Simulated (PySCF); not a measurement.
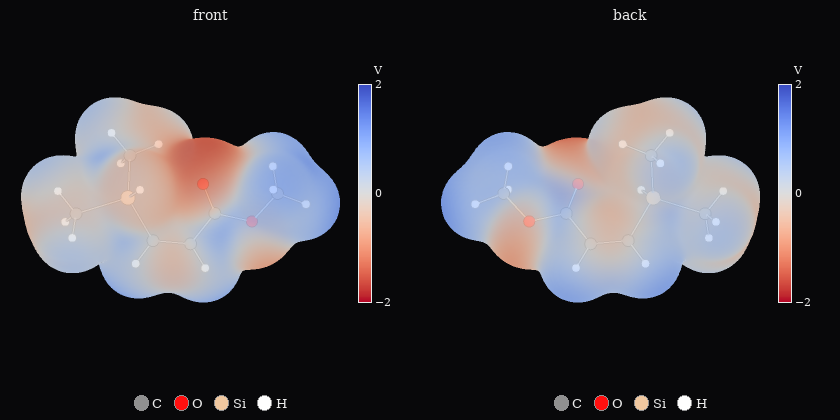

Figure 1: C₆H₁₂O₂Si (SMILES COC(=O)/C=C\[SiH](C)C). The electrostatic potential painted on the density surface at 0.002 e/bohr³, seen from the front and from behind; red is negative and blue positive.

Geometry: GFN2-xTB.

Level of theory: PySCF, PBE0/pcSseg-1, SCF density, gas phase, non-relativistic.

Input file:

```
{"job": {"kind": "nmr", "xc": "PBE0", "basis": "pcSseg-1"}, "charge": 0, "multiplicity": 1}
C      3.703529     0.210203     1.064811
O      2.924148     0.794012     0.031873
C      1.640665     0.416350    -0.023406
O      1.145105    -0.361711     0.762563
C      0.918842     1.043435    -1.129738
C     -0.355399     0.727217    -1.344630
Si    -1.331358    -0.507935    -0.277045
C     -2.965958    -0.716769    -1.245477
C     -1.777286     0.269425     1.402431
H      3.747594    -0.873472     0.936372
H      4.696131     0.645605     0.982325
H      3.267702     0.429228     2.041982
H      1.487525     1.741545    -1.728271
H     -0.862599     1.202750    -2.173659
H     -0.702053    -1.828099    -0.207135
H     -3.472370     0.231735    -1.400124
H     -2.800189    -1.160291    -2.222815
H     -3.652875    -1.363840    -0.709665
H     -2.237207     1.246518     1.277318
H     -2.483075    -0.360243     1.935060
H     -0.899793     0.385983     2.026759
```

Launched as:

```sh
OMP_NUM_THREADS=1 python probes_run.py task.json out
```

**Which sites attract a positive test charge, and which a negative one?**

A positive charge is drawn to the negative regions and a negative charge to the positive ones. The most negative region (about −1.5 V, or −35 kcal/mol for a unit charge) lies over O4, the most positive (about +1.1 V, or +25 kcal/mol for a unit charge) over C1 and H11. O4 is a likely acceptor of a hydrogen bond.

Run time: the PBE0/pcSseg-1 NMR shielding run behind this (21 atoms in its input) took 2.4 min on one thread of Intel Xeon at 2.5 GHz, with a peak memory of 0.98 GiB. The host was shared with other jobs, which can slow a run.
